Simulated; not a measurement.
## CH₉BN₂Si: nudged elastic band

System: CH₉BN₂Si, SMILES BC(N)[SiH2]N.
Method: RKS B3LYP-D4/def2-SVP.

It belongs to a series of runs on one base structure; here: band between the two ends. Figures and captions count atoms from 1; the log counts them from 0 in places.

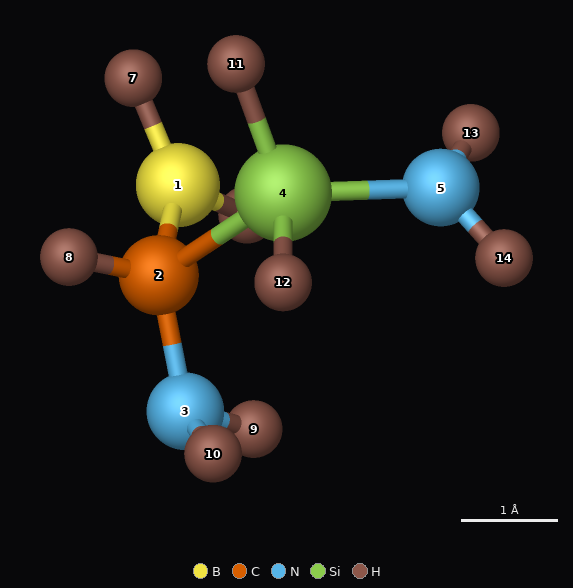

**Figure 1.** The starting structure (ball-and-stick view, seen at a tilt; atoms are numbered from 1 in the order of the input).

Key numbers

- outcome: converged
- highest image above the start: 0.000 eV
- highest image above the end: 0.024 eV
- hardware: 2 threads of AMD EPYC (Zen 3), 24 GiB of memory available, shared host
- wall time: 95 s (CPU time 3.1 min)
- peak memory: 0.31 GiB

Remarks

Whether the highest image is a saddle point, and of what order, was not checked.

The input
```yaml
crystal:
  periodic: [false, false, false]
  atoms:
    - { symbol: B, position_ang: [-1.67988, 0.302414, 0.295595] }
    - { symbol: C, position_ang: [-0.777453, -0.767677, -0.294504] }
    - { symbol: "N", position_ang: [-0.465063, -0.775398, -1.710282] }
    - { symbol: Si, position_ang: [0.825065, -0.342195, 0.768772] }
    - { symbol: "N", position_ang: [1.476741, 1.24782, 0.592378] }
    - { symbol: H, position_ang: [-1.854976, 1.352889, -0.281356] }
    - { symbol: H, position_ang: [-2.133644, 0.160933, 1.406208] }
    - { symbol: H, position_ang: [-0.991152, -1.785144, 0.087949] }
    - { symbol: H, position_ang: [-0.50267, 0.159288, -2.111721] }
    - { symbol: H, position_ang: [0.444114, -1.182071, -1.926976] }
    - { symbol: H, position_ang: [0.602735, -0.688353, 2.20275] }
    - { symbol: H, position_ang: [1.847623, -1.252826, 0.173097] }
    - { symbol: H, position_ang: [1.006382, 2.082905, 0.922919] }
    - { symbol: H, position_ang: [2.189278, 1.458215, -0.096028] }
basis:
  gaussian: { orbitals: def2-SVP }
hamiltonian:
  xc: b3lyp
  dispersion: d4
neb:
  order_check: false
  images: 5
  f_tol: 0.03
  max_iterations: 60
  initial_path: idpp
  final_atoms:
    - { symbol: B, position_ang: [-1.68323866, 0.2809611, 0.33767315] }
    - { symbol: C, position_ang: [-0.79253274, -0.77004379, -0.30306336] }
    - { symbol: "N", position_ang: [-0.49447431, -0.74235619, -1.71938005] }
    - { symbol: Si, position_ang: [0.81960024, -0.33193531, 0.73966981] }
    - { symbol: "N", position_ang: [1.39689478, 1.25142582, 0.32973333] }
    - { symbol: H, position_ang: [-1.84235812, 1.36007675, -0.1890466] }
    - { symbol: H, position_ang: [-2.13291336, 0.09229526, 1.44226876] }
    - { symbol: H, position_ang: [-0.98792389, -1.7972778, 0.05852579] }
    - { symbol: H, position_ang: [-0.46379619, 0.21188258, -2.0736363] }
    - { symbol: H, position_ang: [0.39315601, -1.18649393, -1.95165365] }
    - { symbol: H, position_ang: [0.63140182, -0.62493154, 2.19579267] }
    - { symbol: H, position_ang: [1.84890105, -1.27608158, 0.21153407] }
    - { symbol: H, position_ang: [0.89647844, 2.08123855, 0.63412239] }
    - { symbol: H, position_ang: [2.39790493, 1.4220401, 0.31626098] }
```

Command:
```bash
dft run input.yaml --threads 2 --pin off --max-ram 3072MiB --backend cpu --events-out ev --progress --plain --runs-dir out
```

Log
```
Engine: dft, x86_64-unknown-linux-gnu
Functional definition: B3LYP
  parameter a0 = 0.2
  parameter ax = 0.72
  parameter ac = 0.81
  exchange = (1 - a0 - ax)*slater_x + ax*b88_x + a0*exact_x
  correlation = (1 - ac)*vwn_rpa_c + ac*lyp_c
1317 factors; integrals over basis functions are off by at most 3.9e-4 eV
mean field evaluation 1: about -12700.7534 eV, gradient 7.3e1 eV
mean field evaluation 2: about -12686.5398 eV, gradient 1.0e2 eV
mean field evaluation 4: about -12712.0590 eV, gradient 4.9e0 eV
mean field evaluation 8: about -12712.1384 eV, gradient 9.1e-2 eV
mean field evaluation 16: about -12712.1384 eV, gradient 3.2e-6 eV
mean field -12712.13839283 eV, -467.1624693397 hartree, gradient 3.3e-6 eV, S^2 0.000000; 0 other end points of the search recorded, 0 dependent functions left out
the calculation of the forces begins
reference -12712.13868072 eV, -467.1624799195 hartree; 24, 24 occupied and 95, 95 virtual orbitals, 1317 factors
1317 factors; integrals over basis functions are off by at most 4.7e-4 eV
mean field evaluation 32: about -12712.1552 eV, gradient 2.5e-5 eV
mean field -12712.15519137 eV, -467.1630866745 hartree, gradient 3.2e-6 eV, S^2 0.000000; 0 other end points of the search recorded, 0 dependent functions left out
[... from here on the field's lines of each further geometry are left out, up to the last ...]
NEB iter   1: max|band force component| = 5.230e-1 eV/Å  barrier→ = 0.0012 eV  barrier← = 0.0247 eV  Δτ_max = 0.0315 Å  (191 SCF iters)
NEB iter   2: max|band force component| = 3.132e-1 eV/Å  barrier→ = -0.0004 eV  barrier← = 0.0232 eV  CI = image 1  Δτ_max = 0.0534 Å  (148 SCF iters)
NEB iter   3: max|band force component| = 7.641e-2 eV/Å  barrier→ = -0.0002 eV  barrier← = 0.0233 eV  CI = image 1  Δτ_max = 0.0199 Å  (143 SCF iters)
NEB iter   4: max|band force component| = 5.550e-2 eV/Å  barrier→ = -0.0002 eV  barrier← = 0.0234 eV  CI = image 1  Δτ_max = 0.0158 Å  (135 SCF iters)
NEB iter   5: max|band force component| = 3.501e-2 eV/Å  barrier→ = -0.0001 eV  barrier← = 0.0234 eV  CI = image 1  Δτ_max = 0.0148 Å  (121 SCF iters)
the calculation of the forces begins
reference -12712.15556294 eV, -467.1631003297 hartree; 24, 24 occupied and 95, 95 virtual orbitals, 1317 factors
1317 factors; integrals over basis functions are off by at most 3.9e-4 eV
mean field -12712.13853764 eV, -467.1624746614 hartree, gradient 9.7e-6 eV, S^2 0.000000; 1 other end points of the search recorded, 0 dependent functions left out
the calculation of the forces begins
reference -12712.13882572 eV, -467.1624852481 hartree; 24, 24 occupied and 95, 95 virtual orbitals, 1317 factors
NEB iter   6: max|band force component| = 1.579e-2 eV/Å  barrier→ = -0.0001 eV  barrier← = 0.0235 eV  CI = image 1  Δτ_max = 0.0000 Å  (264 SCF iters)
```

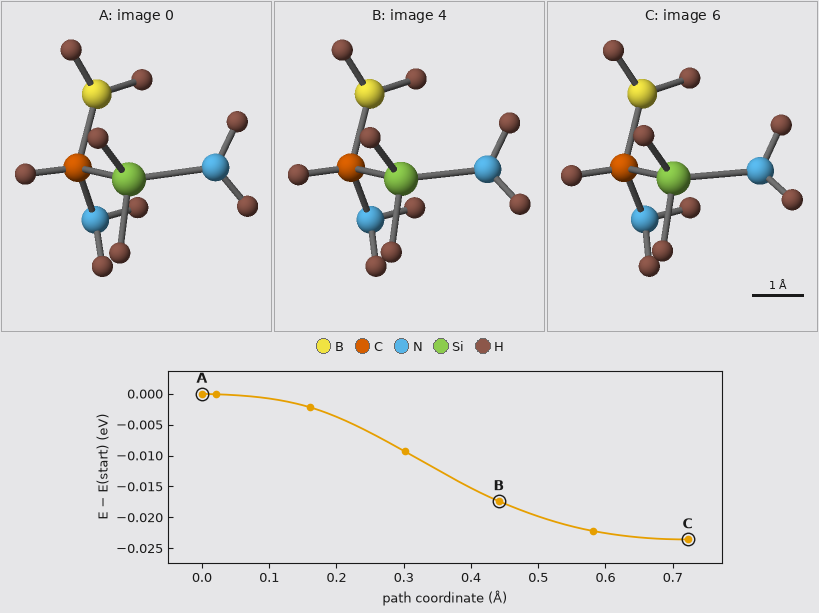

**Figure 2.** Images of the last band (counted from 0; ball-and-stick, seen at a tilt) above the energy along the path; the line is a cubic interpolation that uses the forces. No image lies above both ends; the end is 0.024 eV below the start. The path is 0.72 Å long. The band converged in 6 iterations.

```
Total energy: -12712.61725547 eV, -467.1800672170 hartree
Atom 0 at    -1.680679     0.298180     0.309148 Å, force     0.000591    -0.001555     0.000089 eV/Å
Atom 1 at    -0.778009    -0.769050    -0.286110 Å, force    -0.000231     0.000722     0.001390 eV/Å
Atom 2 at    -0.478707    -0.779477    -1.704729 Å, force     0.001120    -0.000560     0.002254 eV/Å
Atom 3 at     0.832304    -0.338286     0.761932 Å, force     0.001166     0.003515    -0.002822 eV/Å
Atom 4 at     1.478364     1.252180     0.573500 Å, force    -0.006898    -0.014071    -0.002198 eV/Å
Atom 5 at    -1.865915     1.346664    -0.268497 Å, force    -0.000197     0.000309    -0.000242 eV/Å
Atom 6 at    -2.123189     0.157343     1.424310 Å, force    -0.000219     0.000067    -0.000138 eV/Å
Atom 7 at    -0.985626    -1.785998     0.101177 Å, force    -0.001536     0.000482    -0.000219 eV/Å
Atom 8 at    -0.527302     0.153271    -2.109400 Å, force    -0.000129    -0.000137     0.000099 eV/Å
Atom 9 at     0.431320    -1.180176    -1.928623 Å, force     0.000326     0.000053    -0.000124 eV/Å
Atom 10 at     0.621873    -0.683208     2.198326 Å, force    -0.000906     0.000049     0.001613 eV/Å
Atom 11 at     1.852447    -1.247838     0.160576 Å, force     0.000369    -0.001237    -0.000863 eV/Å
Atom 12 at     1.011957     2.088683     0.905493 Å, force     0.002295     0.003900     0.000599 eV/Å
Atom 13 at     2.198263     1.458511    -0.108302 Å, force     0.004246     0.008464     0.000560 eV/Å
Dipole moment:     0.395952     0.232218    -0.149605 e Å
this run last wrote the band of iteration 6 to [file]
```

The last band as extended XYZ (Å, eV, eV/Å)
```
14
Properties=species:S:1:pos:R:3:forces:R:3 image=0 energy=-12712.61690
B    -1.6799    0.3024    0.2956   -0.0076  -0.0086  -0.0019
C    -0.7775   -0.7677   -0.2945    0.0010   0.0014   0.0037
N    -0.4651   -0.7754   -1.7103    0.0042   0.0014   0.0004
Si    0.8251   -0.3422    0.7688    0.0036   0.0043  -0.0043
N     1.4767    1.2478    0.5924   -0.0065  -0.0077  -0.0021
H    -1.8550    1.3529   -0.2814    0.0011   0.0035   0.0000
H    -2.1336    0.1609    1.4062    0.0028   0.0009  -0.0007
H    -0.9912   -1.7851    0.0879   -0.0024   0.0037   0.0018
H    -0.5027    0.1593   -2.1117   -0.0020  -0.0016  -0.0022
H     0.4441   -1.1821   -1.9270   -0.0003   0.0009   0.0003
H     0.6027   -0.6884    2.2027   -0.0010  -0.0012   0.0044
H     1.8476   -1.2528    0.1731    0.0003  -0.0002  -0.0003
H     1.0064    2.0829    0.9229    0.0010  -0.0007   0.0028
H     2.1893    1.4582   -0.0960    0.0056   0.0040  -0.0017
14
Properties=species:S:1:pos:R:3:forces:R:3 image=1 energy=-12712.61697
B    -1.6807    0.2982    0.3091    0.0006  -0.0016   0.0001
C    -0.7780   -0.7691   -0.2861   -0.0002   0.0007   0.0014
N    -0.4787   -0.7795   -1.7047    0.0011  -0.0006   0.0023
Si    0.8323   -0.3383    0.7619    0.0012   0.0035  -0.0028
N     1.4784    1.2522    0.5735   -0.0069  -0.0141  -0.0022
H    -1.8659    1.3467   -0.2685   -0.0002   0.0003  -0.0002
H    -2.1232    0.1573    1.4243   -0.0002   0.0001  -0.0001
H    -0.9856   -1.7860    0.1012   -0.0015   0.0005  -0.0002
H    -0.5273    0.1533   -2.1094   -0.0001  -0.0001   0.0001
H     0.4313   -1.1802   -1.9286    0.0003   0.0001  -0.0001
H     0.6219   -0.6832    2.1983   -0.0009   0.0000   0.0016
H     1.8524   -1.2478    0.1606    0.0004  -0.0012  -0.0009
H     1.0120    2.0887    0.9055    0.0023   0.0039   0.0006
H     2.1983    1.4585   -0.1083    0.0042   0.0085   0.0006
14
Properties=species:S:1:pos:R:3:forces:R:3 image=2 energy=-12712.61910
B    -1.6847    0.2894    0.3271   -0.0025  -0.0042   0.0024
C    -0.7852   -0.7753   -0.2782   -0.0055   0.0023   0.0041
N    -0.4984   -0.7827   -1.6992   -0.0001   0.0004  -0.0033
Si    0.8336   -0.3309    0.7465    0.0033  -0.0045  -0.0045
N     1.4391    1.2638    0.4939   -0.0131  -0.0009  -0.0092
H    -1.8768    1.3381   -0.2473   -0.0037   0.0002   0.0012
H    -2.1154    0.1460    1.4465   -0.0021  -0.0030   0.0005
H    -0.9850   -1.7930    0.1104    0.0000  -0.0013   0.0011
H    -0.5382    0.1540   -2.0960    0.0000   0.0010   0.0026
H     0.4082   -1.1873   -1.9302   -0.0027  -0.0019   0.0013
H     0.6493   -0.6703    2.1898   -0.0025  -0.0001  -0.0009
H     1.8563   -1.2380    0.1460    0.0024  -0.0007  -0.0027
H     1.0142    2.1027    0.8703    0.0001   0.0095  -0.0080
H     2.2702    1.4542   -0.0509    0.0263   0.0032   0.0155
14
Properties=species:S:1:pos:R:3:forces:R:3 image=3 energy=-12712.62622
B    -1.6867    0.2830    0.3452   -0.0070  -0.0011   0.0038
C    -0.7915   -0.7790   -0.2715    0.0037   0.0004   0.0088
N    -0.5178   -0.7851   -1.6944   -0.0018   0.0010  -0.0057
Si    0.8369   -0.3224    0.7311   -0.0003  -0.0068  -0.0121
N     1.4090    1.2751    0.4104   -0.0125   0.0194  -0.0266
H    -1.8837    1.3336   -0.2236   -0.0043  -0.0022   0.0033
H    -2.1078    0.1340    1.4675   -0.0012  -0.0031   0.0035
H    -0.9813   -1.7973    0.1197   -0.0012  -0.0015   0.0005
H    -0.5482    0.1545   -2.0852    0.0016   0.0027   0.0039
H     0.3844   -1.1957   -1.9323   -0.0050  -0.0023  -0.0002
H     0.6790   -0.6515    2.1815    0.0007   0.0039  -0.0018
H     1.8593   -1.2319    0.1336    0.0025  -0.0003  -0.0022
H     1.0090    2.1071    0.8292   -0.0040  -0.0011  -0.0157
H     2.3266    1.4463    0.0177    0.0288  -0.0089   0.0404
14
Properties=species:S:1:pos:R:3:forces:R:3 image=4 energy=-12712.63429
B    -1.6854    0.2783    0.3654   -0.0053   0.0005   0.0026
C    -0.7956   -0.7800   -0.2655    0.0072   0.0012   0.0092
N    -0.5383   -0.7851   -1.6909   -0.0024   0.0019  -0.0044
Si    0.8432   -0.3152    0.7167   -0.0023  -0.0042  -0.0109
N     1.3979    1.2813    0.3415   -0.0043  -0.0008  -0.0172
H    -1.8869    1.3322   -0.1959   -0.0022  -0.0021   0.0040
H    -2.0961    0.1224    1.4906    0.0010  -0.0020   0.0037
H    -0.9753   -1.7991    0.1277   -0.0006   0.0004  -0.0003
H    -0.5588    0.1571   -2.0764    0.0020   0.0032   0.0024
H     0.3577   -1.2038   -1.9379   -0.0045  -0.0015  -0.0019
H     0.7071   -0.6312    2.1732    0.0006   0.0038  -0.0017
H     1.8631   -1.2309    0.1244    0.0020  -0.0013  -0.0002
H     0.9860    2.1075    0.7629   -0.0071   0.0010  -0.0202
H     2.3686    1.4374    0.0930    0.0161   0.0000   0.0348
14
Properties=species:S:1:pos:R:3:forces:R:3 image=5 energy=-12712.63911
B    -1.6787    0.2751    0.3891   -0.0002   0.0007   0.0016
C    -0.7974   -0.7797   -0.2597    0.0046   0.0018   0.0054
N    -0.5578   -0.7801   -1.6878   -0.0006   0.0018  -0.0016
Si    0.8515   -0.3135    0.7065   -0.0028  -0.0009  -0.0058
N     1.3991    1.2780    0.2900    0.0002  -0.0134  -0.0049
H    -1.8808    1.3351   -0.1605   -0.0005  -0.0013   0.0021
H    -2.0790    0.1102    1.5165    0.0015  -0.0006   0.0021
H    -0.9700   -1.8005    0.1319   -0.0006   0.0008  -0.0007
H    -0.5679    0.1651   -2.0664    0.0015   0.0021   0.0011
H     0.3305   -1.2082   -1.9465   -0.0022  -0.0002  -0.0014
H     0.7291   -0.6137    2.1680   -0.0008   0.0008  -0.0005
H     1.8676   -1.2396    0.1237    0.0009  -0.0019   0.0011
H     0.9484    2.1050    0.6693   -0.0049   0.0028  -0.0125
H     2.3924    1.4376    0.1548    0.0040   0.0077   0.0142
14
Properties=species:S:1:pos:R:3:forces:R:3 image=6 energy=-12712.64047
B    -1.6688    0.2708    0.4103   -0.0044   0.0026  -0.0007
C    -0.7986   -0.7803   -0.2578    0.0052  -0.0004   0.0018
N    -0.5652   -0.7674   -1.6864   -0.0022  -0.0017  -0.0028
Si    0.8551   -0.3160    0.7055    0.0019  -0.0027  -0.0006
N     1.3990    1.2671    0.2512   -0.0011   0.0021   0.0004
H    -1.8613    1.3421   -0.1213    0.0005  -0.0011   0.0004
H    -2.0663    0.0918    1.5363   -0.0012   0.0006   0.0008
H    -0.9682   -1.8047    0.1244   -0.0015  -0.0006   0.0009
H    -0.5592    0.1827   -2.0529    0.0011   0.0010   0.0008
H     0.3150   -1.2068   -1.9534    0.0012   0.0004  -0.0002
H     0.7356   -0.5929    2.1720    0.0004  -0.0009   0.0002
H     1.8679   -1.2578    0.1424   -0.0005   0.0000  -0.0002
H     0.9054    2.0963    0.5682    0.0013   0.0005  -0.0008
H     2.3968    1.4459    0.1904   -0.0006   0.0002  -0.0001
```
